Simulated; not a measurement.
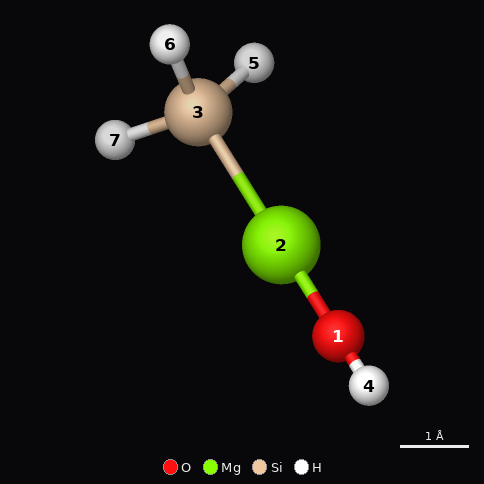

Orthographic view with a scale bar. The geometry was computed by an optimisation with PBE0-D4/def2-TZVP. No frequency run is at hand to confirm it as a minimum.

Reconstruct the coordinates (Å) as seen: x to the right, y up, z towards the viewer, origin at the mean of the atomic positions.

```xyz
7
H4MgOSi
O    1.37  -2.19   1.16
Mg   0.52  -0.83   0.44
Si  -0.72   1.15  -0.61
H    1.82  -2.93   1.54
H    0.11   1.89  -1.61
H   -1.15   2.16   0.40
H   -1.96   0.74  -1.33
```

The PBE0-D4/def2-TZVP relaxation behind this (7 atoms in its input) took 15 s (wall time) on 2 threads of Arm Neoverse V1. The host was shared, and the program was a development build.
